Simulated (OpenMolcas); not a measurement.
**Excited-state calculation, with input and output: PO (part 1 of 3)**

- system: PO (Phosphorus monoxide), multiplicity 2, SMILES O=[P]
- method: CASSCF/ANO-RCC-VDZP, DKH2 (OpenMolcas 26.06)

The geometry comes from this level: PBE0-D4/def2-TZVP.

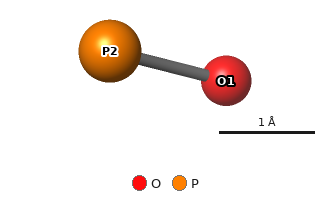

**Figure 1.** The structure (ball-and-stick view, seen at a tilt; atoms are numbered from 1 in the order of the input). Bond lengths as drawn: O–P 1.47 Å.

### The input
```
* OP CASSCF

&GATEWAY
  XBAS
  O.ANO-RCC-VDZP
  P.ANO-RCC-VDZP
  End of Basis
  ZMAT
  O1
  P2 1 1.47399
  End of ZMAT

&SEWARD
  Relativistic = R02E00

&RASSCF
  FileOrb = $CurrDir/step1.RasOrb
  Spin = 2
  Nactel = 9 0 0
  Inactive = 7
  Ras2 = 8
  CIRoot = 6 6 1
  OrbListing = Few
  OrbAppear = Compact
```

Run on 1 thread of Arm Neoverse V1, 24 GiB of memory available, shared host.

Run as:
```bash
export MOLCAS_MEM=1860
pymolcas step2.inp > step2.log
```

### What the program printed
```
--- Start Module: gateway ---

                                              &GATEWAY

                       available to each process: 1.9 GB of memory, 1 thread

++    Symmetry information:
      ---------------------

                    Character Table for C1

                             E
                    a        1  x, y, xy, Rz, z, xz, Ry, yz, Rx, I
--

++    Basis set information:
      ----------------------

      Basis set label: O.ANO-RCC...3S2P1D.

      Electronic valence basis set:
      ------------------
      Associated Effective Charge   8.000000 au
      Associated Actual Charge      8.000000 au
      Nuclear Model: Point charge

      Shell  nPrim  nBasis  Cartesian Spherical Contaminant
         s      14       3        X
         p       9       2        X
         d       4       1                 X

      Basis set label: P.ANO-RCC...4S3P1D.

      Electronic valence basis set:
      ------------------
      Associated Effective Charge  15.000000 au
      Associated Actual Charge     15.000000 au
      Nuclear Model: Point charge

      Shell  nPrim  nBasis  Cartesian Spherical Contaminant
         s      17       4        X
         p      12       3        X
         d       5       1                 X
--

++    Molecular structure info:
      -------------------------

                    ************************************************
                    **** Cartesian Coordinates / bohr, angstrom ****
                    ************************************************

     Center  Label                x              y              z                     x              y              z
        1      O1               0.000000       0.000000       0.000000              0.000000       0.000000       0.000000
        2      P2               0.000000       0.000000       2.785437              0.000000       0.000000       1.473990
--

            Nuclear Potential Energy             43.08120494 au

--- Stop Module: gateway /rc=_RC_ALL_IS_WELL_ ---

--- Start Module: seward ---

                                              &SEWARD

                       available to each process: 1.9 GB of memory, 1 thread

               SEWARD will generate:
                  Multipole Moment integrals up to order  2
                  Kinetic Energy integrals
                  Nuclear Attraction integrals (point charge)
                  One-Electron Hamiltonian integrals
                  Velocity integrals
                  Relativistic Douglas-Kroll-Hess integrals:
                    - Parametrization         : EXP
                    - DKH order of Hamiltonian: 2
                    - DKH order of Properties : 0
                         - multipole moment operators
                         - electric potential operators
                         - contact operators
                  Orbital angular momentum around (  0.0000   0.0000   1.8369 )
                  Velocity quadrupole around (  0.0000   0.0000   1.8369 )
                  Atomic mean-field integrals
                  Two-Electron Repulsion integrals

                   Integrals are discarded if absolute value <: 1.00E-14
                   Integral cutoff threshold is set to       <: 1.00E-16

            Nuclear Potential Energy             43.08120494 au

      Basis set specifications :
      Symmetry species         a
      Basis functions           32

--- Stop Module: seward /rc=_RC_ALL_IS_WELL_ ---
--- Module seward spent 1 second ---

--- Start Module: rasscf ---

                                              &RASSCF

                       available to each process: 1.9 GB of memory, 1 thread

      Header of the ONEINT file:
      --------------------------

      OrdInt status: non-squared

      Cartesian coordinates in angstrom:
      -----------------------------------------------------
      No.  Label        X            Y            Z
      -----------------------------------------------------
       1   O1         0.00000000   0.00000000   0.00000000
       2   P2         0.00000000   0.00000000   1.47399000
      -----------------------------------------------------
      Nuclear repulsion energy =   43.08120494

++    Wave function specifications:
      -----------------------------

      Number of closed shell electrons          14
      Number of electrons in active shells       9
      Max number of holes in RAS1 space          0
      Max nr of electrons in RAS3 space          0
      Number of inactive orbitals                7
      Number of active orbitals                  8
      Number of secondary orbitals              17
      Spin quantum number                      0.5
      State symmetry                             1
--

++    Orbital specifications:
      -----------------------

      Symmetry species                           1
                                                 a
      Frozen orbitals                            0
      Inactive orbitals                          7
      Active orbitals                            8
      RAS1 orbitals                              0
      RAS2 orbitals                              8
      RAS3 orbitals                              0
      Secondary orbitals                        17
      Deleted orbitals                           0
      Number of basis functions                 32
--

++    CI expansion specifications:
      ----------------------------

      Number of CSFs                          2352
      Number of determinants                  3920
      Number of root(s) required                 6
      Root chosen for geometry opt.              6
      CI roots used                              1     2     3     4     5     6
      weights                                0.167 0.167 0.167 0.167 0.167 0.167
      highest root included in the CI            6
      max. size of the explicit Hamiltonian    200
--

++    Optimization specifications:
      ----------------------------

      RASSCF algorithm: Conventional
      Maximum number of macro iterations       200
      Maximum number of SX iterations          100
      Threshold for RASSCF energy            1.000E-08
      Threshold for max MO rotation          1.000E-01
      Threshold for max BLB element          1.000E-04
      Level shift parameter                  5.000E-01
      Make Quasi-Newton update
--

      The MO-coefficients are taken from the file:
      step1.RasOrb
      Title: RASSCF canonical orbitals for CASPT2

      Total molecular charge    0.00

      ************************************************************************************************************************
      *                                            Wave function control section                                             *
      ************************************************************************************************************************

                                         RASSCF iterations: Energy and convergence statistics
                                         ----------------------------------------------------

          iter iter root      energy       change     param      element    value   shift minimum  type update hh:mm:ss
 Nr of preliminary CI iterations:   5
        1   1   65    0  -416.36490319    0.00E+00   1.73E-01*  11  22 1 -8.35E-02*  0.24   0.00    SX    NO    0:00:00
        2   6   15    0  -416.40411243   -3.92E-02*  1.59E-01*   7  27 1  4.20E-02*  0.20   0.00    SX    NO    0:00:00
        3   4   13    0  -416.41170695   -7.59E-03*  2.27E-01*   7  26 1 -1.08E-02*  0.18   0.00    SX    NO    0:00:00
        4   5   13    0  -416.41534233   -3.64E-03* -2.98E-01*  15  20 1  4.30E-03*  0.17   0.00    SX    NO    0:00:00
        5   8   12    0  -416.41895011   -3.61E-03* -2.30E-01*  15  20 1  5.21E-03*  0.16   2.50    LS   YES    0:00:00
        6   7   21    0  -416.42150403   -2.55E-03* -3.23E-01*  15  20 1  4.54E-03*  0.16   2.50    QN   YES    0:00:00
        7   7   12    0  -416.42389514   -2.39E-03* -1.22E-01*   8  20 1 -2.56E-03*  0.16   1.50    LS   YES    0:00:00
        8   4   12    0  -416.42422921   -3.34E-04*  6.09E-02   13  22 1 -2.65E-03*  0.15   1.45    QN   YES    0:00:00
        9   6   11    0  -416.42442863   -1.99E-04*  3.87E-02   13  22 1 -1.53E-03*  0.15   1.70    LS   YES    0:00:00
       10   5   11    0  -416.42447143   -4.28E-05* -1.74E-02   10  26 1 -9.66E-04*  0.15   1.15    QN   YES    0:00:00
       11   7   10    0  -416.42449337   -2.19E-05* -8.56E-03   10  26 1 -3.09E-04*  0.15   1.38    QN   YES    0:00:00
       12   5    9    0  -416.42449621   -2.84E-06*  2.62E-03   11  17 1 -1.04E-04*  0.15   1.19    QN   YES    0:00:00
       13   6    8    0  -416.42449655   -3.42E-07* -1.66E-03   10  26 1  6.21E-05   0.15   1.54    QN   YES    0:00:00
       14   6    8    0  -416.42449669   -1.33E-07*  1.00E-03   10  26 1  4.17E-05   0.15   1.38    QN   YES    0:00:00
       15   6    8    0  -416.42449676   -7.44E-08*  5.73E-03   15  26 1 -2.76E-05   0.15   2.50    QN   YES    0:00:00
       16   8    9    0  -416.42449710   -3.41E-07*  3.61E-02   13  22 1 -9.38E-05   0.15   2.50    QN   YES    0:00:00
       17  11   10    0  -416.42450095   -3.85E-06*  4.69E-02    7  18 1 -4.65E-04*  0.15   2.50    LS   YES    0:00:00
       18  10   10    0  -416.42451819   -1.72E-05*  5.86E-02    7  18 1 -1.09E-03*  0.14   2.50    LS   YES    0:00:00
       19  10   11    0  -416.42457616   -5.80E-05*  8.01E-02    7  18 1 -1.88E-03*  0.14   2.50    QN   YES    0:00:00
       20  10   10    0  -416.42450969    6.65E-05*  6.77E-02    7  27 1 -1.39E-03*  0.15  -0.50    LS   YES    0:00:00
       21   9   11    0  -416.42456016   -5.05E-05*  7.85E-02    7  18 1 -1.63E-03*  0.14   2.50    LS   YES    0:00:00
       22  10   11    0  -416.42470598   -1.46E-04*  1.05E-01*   7  18 1 -2.78E-03*  0.13   2.50    QN   YES    0:00:00
       23  10   11    0  -416.42453561    1.70E-04*  8.38E-02    7  27 1 -2.18E-03*  0.14  -0.50    LS   YES    0:00:00
       24   9   11    0  -416.42465547   -1.20E-04*  9.20E-02    7  18 1 -2.40E-03*  0.13   2.50    LS   YES    0:00:00
       25  10   11    0  -416.42493092   -2.75E-04*  1.31E-01*   7  18 1 -3.82E-03*  0.12   2.50    QN   YES    0:00:00
       26  10   11    0  -416.42458652    3.44E-04*  9.84E-02    7  27 1 -3.09E-03*  0.13  -0.50    LS   YES    0:00:00
       27   9   12    0  -416.42481428   -2.28E-04*  1.03E-01*   7  18 1 -3.23E-03*  0.12   2.50    LS   YES    0:00:00
       28   9   14    0  -416.42524182   -4.28E-04*  1.59E-01*   7  18 1 -4.87E-03*  0.11   2.50    QN   YES    0:00:00
       29  10   11    0  -416.42465633    5.85E-04*  1.13E-01*   7  27 1 -4.12E-03*  0.13  -0.50    LS   YES    0:00:00
       30   9   15    0  -416.42502234   -3.66E-04*  1.13E-01*   7  18 1 -4.04E-03*  0.12   2.50    LS   YES    0:00:00
       31   9   20    0  -416.42560208   -5.80E-04* -1.89E-01*   7  18 1 -5.85E-03*  0.10   2.50    QN   YES    0:00:00
       32  10   12    0  -416.42471378    8.88E-04* -1.27E-01*   7  27 1 -5.30E-03*  0.12  -0.50    LS   YES    0:00:00
       33   9   14    0  -416.42524004   -5.26E-04* -1.23E-01*   7  18 1 -4.76E-03*  0.11   2.50    LS   YES    0:00:00
       34   9   20    0  -416.42596851   -7.28E-04* -2.21E-01*   7  18 1 -6.69E-03*  0.10   2.50    QN   YES    0:00:00
       35  12   14    0  -416.42470067    1.27E-03* -1.41E-01*   7  27 1 -6.67E-03*  0.12  -0.50    LS   YES    0:00:00
       36   9   17    0  -416.42541895   -7.18E-04* -1.32E-01*   7  18 1 -5.38E-03*  0.11   2.50    LS   YES    0:00:00
       37   9   14    0  -416.42631569   -8.97E-04* -2.53E-01*   7  18 1 -7.33E-03*  0.10   2.50    QN   YES    0:00:00
       38  10   11    0  -416.42457123    1.74E-03* -1.54E-01*   7  27 1 -7.74E-03*  0.12  -0.50    LS   YES    0:00:00
       39   9   18    0  -416.42552664   -9.55E-04* -1.41E-01*   7  18 1 -6.02E-03*  0.10   2.50    LS   YES    0:00:00
       40   9   14    0  -416.42661968   -1.09E-03*  2.91E-01*   7  18 1 -7.78E-03*  0.09   2.50    QN   YES    0:00:00
       41  10   11    0  -416.42442291    2.20E-03*  1.69E-01*   7  27 1 -7.73E-03*  0.11  -0.50    LS   YES    0:00:00
       42   9   18    0  -416.42557278   -1.15E-03*  1.51E-01*   7  18 1 -6.64E-03*  0.10   2.50    LS   YES    0:00:00
       43   9   14    0  -416.42681189   -1.24E-03*  3.15E-01*   7  18 1 -8.05E-03*  0.09   2.50    QN   YES    0:00:00
       44   9   11    0  -416.42428315    2.53E-03*  1.79E-01*   7  27 1 -7.79E-03*  0.11  -0.50    LS   YES    0:00:00
       45  12   18    0  -416.42558531   -1.30E-03*  1.57E-01*   7  18 1 -7.13E-03*  0.10   2.50    LS   YES    0:00:00
       46   9   23    0  -416.42693127   -1.35E-03* -3.32E-01*   7  18 1 -8.21E-03*  0.09   2.50    QN   YES    0:00:00
       47  11   11    0  -416.42421796    2.71E-03* -1.85E-01*   7  27 1 -7.64E-03*  0.11  -0.50    LS   YES    0:00:00
       48   8   14    0  -416.42559834   -1.38E-03* -1.62E-01*   7  18 1 -7.41E-03*  0.10   2.50    LS   YES    0:00:00
       49   9   23    0  -416.42699307   -1.39E-03* -3.42E-01*   7  18 1 -8.29E-03*  0.09   2.50    QN   YES    0:00:00
       50   9   28    0  -416.42413168    2.86E-03* -1.89E-01*   7  27 1 -7.81E-03*  0.11  -0.50    LS   YES    0:00:00
       51  10   14    0  -416.42558349   -1.45E-03* -1.65E-01*   7  18 1 -7.58E-03*  0.10   2.50    LS   YES    0:00:00
       52   9   23    0  -416.42702788   -1.44E-03* -3.47E-01*   7  18 1 -8.33E-03*  0.09   2.50    QN   YES    0:00:00
       53  11   12    0  -416.42414350    2.88E-03* -1.92E-01*   7  27 1 -7.59E-03*  0.11  -0.50    LS   YES    0:00:00
       54   8   14    0  -416.42559864   -1.46E-03* -1.67E-01*   7  18 1 -7.65E-03*  0.10   2.50    LS   YES    0:00:00
       55   9   25    0  -416.42704410   -1.45E-03* -3.50E-01*   7  18 1 -8.35E-03*  0.09   2.50    QN   YES    0:00:00
       56  11   12    0  -416.42408221    2.96E-03* -1.93E-01*   7  27 1 -7.84E-03*  0.11  -0.50    LS   YES    0:00:00
       57   8   14    0  -416.42558279   -1.50E-03* -1.68E-01*   7  18 1 -7.72E-03*  0.10   2.50    LS   YES    0:00:00
       58   9   25    0  -416.42706279   -1.48E-03* -3.52E-01*   7  18 1 -8.36E-03*  0.09   2.50    QN   YES    0:00:00
       59  11   12    0  -416.42412315    2.94E-03* -1.94E-01*   7  27 1 -7.58E-03*  0.11  -0.50    LS   YES    0:00:00
       60   8   14    0  -416.42560238   -1.48E-03* -1.68E-01*   7  18 1 -7.73E-03*  0.10   2.50    LS   YES    0:00:00
       61   7   25    0  -416.42706837   -1.47E-03* -3.52E-01*   7  18 1 -8.37E-03*  0.09   2.50    QN   YES    0:00:00
       62  11   12    0  -416.42405580    3.01E-03* -1.94E-01*   7  27 1 -7.89E-03*  0.11  -0.50    LS   YES    0:00:00
       63   8   14    0  -416.42558302   -1.53E-03* -1.69E-01*   7  18 1 -7.79E-03*  0.10   2.50    LS   YES    0:00:00
       64   8   25    0  -416.42708548   -1.50E-03* -3.55E-01*   7  18 1 -8.38E-03*  0.09   2.50    QN   YES    0:00:00
       65  11   12    0  -416.42411879    2.97E-03* -1.95E-01*   7  18 1 -7.64E-03*  0.11  -0.50    LS   YES    0:00:00
       66   8   14    0  -416.42560933   -1.49E-03* -1.69E-01*   7  18 1 -7.77E-03*  0.10   2.50    LS   YES    0:00:00
       67   9   25    0  -416.42708633   -1.48E-03* -3.54E-01*   7  18 1 -8.38E-03*  0.09   2.50    QN   YES    0:00:00
       68  11   12    0  -416.42403122    3.06E-03* -1.95E-01*   7  27 1 -8.00E-03*  0.11  -0.50    LS   YES    0:00:00
       69   8   14    0  -416.42558133   -1.55E-03* -1.70E-01*   7  18 1 -7.84E-03*  0.10   2.50    LS   YES    0:00:00
       70   9   25    0  -416.42710354   -1.52E-03* -3.56E-01*   7  18 1 -8.38E-03*  0.09   2.50    QN   YES    0:00:00
       71  11   12    0  -416.42413039    2.97E-03* -1.96E-01*   7  18 1 -7.68E-03*  0.11  -0.50    LS   YES    0:00:00
       72   8   14    0  -416.42562018   -1.49E-03* -1.70E-01*   7  18 1 -7.79E-03*  0.10   2.50    LS   YES    0:00:00
       73   9   25    0  -416.42709935   -1.48E-03* -3.54E-01*   7  18 1 -8.39E-03*  0.09   2.50    QN   YES    0:00:00
       74  11   12    0  -416.42399471    3.10E-03* -1.95E-01*   7  27 1 -8.18E-03*  0.11  -0.50    LS   YES    0:00:00
       75   8   14    0  -416.42557539   -1.58E-03* -1.70E-01*   7  18 1 -7.88E-03*  0.10   2.50    LS   YES    0:00:00
       76   9   25    0  -416.42712168   -1.55E-03* -3.57E-01*   7  18 1 -8.38E-03*  0.09   2.50    QN   YES    0:00:00
       77  11   12    0  -416.42417097    2.95E-03* -1.96E-01*   7  18 1 -7.67E-03*  0.11  -0.50    LS   YES    0:00:00
       78   8   14    0  -416.42564320   -1.47E-03* -1.70E-01*   7  18 1 -7.80E-03*  0.10   2.50    LS   YES    0:00:00
       79   9   25    0  -416.42711012   -1.47E-03* -3.51E-01*   7  18 1 -8.39E-03*  0.09   2.50    QN   YES    0:00:00
       80  11   31    0  -416.42387105    3.24E-03* -1.95E-01*   7  27 1 -8.80E-03*  0.11  -0.50    LS   YES    0:00:00
       81   8   14    0  -416.42554493   -1.67E-03*  2.56E-01*   7  18 1 -7.98E-03*  0.10   2.50    QN   YES    0:00:00
       82  10   23    0  -416.42737833   -1.83E-03* -2.59E-01*  14  26 1 -8.53E-03*  0.11   0.82    QN   YES    0:00:00
       83  10   14    0  -416.42522955    2.15E-03* -1.62E-01*  14  26 1 -8.81E-03*  0.12  -0.50    LS   YES    0:00:00
       84   9   12    0  -416.42646095   -1.23E-03* -1.51E-01*  14  26 1 -9.12E-03*  0.11   2.50    LS   YES    0:00:00
       85   9   16    0  -416.42784682   -1.39E-03* -3.84E-01*  14  26 1 -8.05E-03*  0.10   2.50    QN   YES    0:00:00
       86  10   15    0  -416.42932255   -1.48E-03*  9.87E-02   10  26 1 -1.28E-02*  0.10   0.80    QN   YES    0:00:00
       87   7   12    0  -416.43048939   -1.17E-03* -6.77E-02   10  26 1 -9.61E-03*  0.10   1.84    SX   YES    0:00:00
       88   4   10    0  -416.43134513   -8.56E-04* -4.38E-02   10  26 1 -4.45E-03*  0.09   1.42    QN   YES    0:00:00
       89   6    9    0  -416.43157682   -2.32E-04*  3.64E-02   10  26 1 -1.18E-03*  0.09   1.63    QN   YES    0:00:00
       90   7    9    0  -416.43168451   -1.08E-04*  2.67E-02   10  26 1  1.24E-03*  0.09   1.42    QN   YES    0:00:00
       91   6    9    0  -416.43171828   -3.38E-05* -1.10E-02   10  26 1  1.25E-03*  0.09   1.25    QN   YES    0:00:00
       92   6    8    0  -416.43172699   -8.71E-06*  4.79E-03   10  26 1  5.73E-04*  0.09   1.18    QN   YES    0:00:00
       93   7    8    0  -416.43172916   -2.17E-06*  4.21E-03   14  26 1 -8.69E-05   0.09   1.33    QN   YES    0:00:00
       94   7    8    0  -416.43173014   -9.76E-07*  8.23E-03   10  26 1 -2.15E-04*  0.09   2.10    QN   YES    0:00:00
       95   9    8    0  -416.43173131   -1.18E-06*  9.64E-03   10  26 1 -2.93E-04*  0.09   1.76    QN   YES    0:00:00
       96   9    8    0  -416.43173231   -9.94E-07* -1.06E-02   10  26 1 -2.02E-04*  0.09   1.88    QN   YES    0:00:00
```

Cost: the OpenMolcas run behind this (2 atoms in its input) needed 24 s (wall time) on one thread of Arm Neoverse V1. The machine was shared with other jobs, which can slow a run.
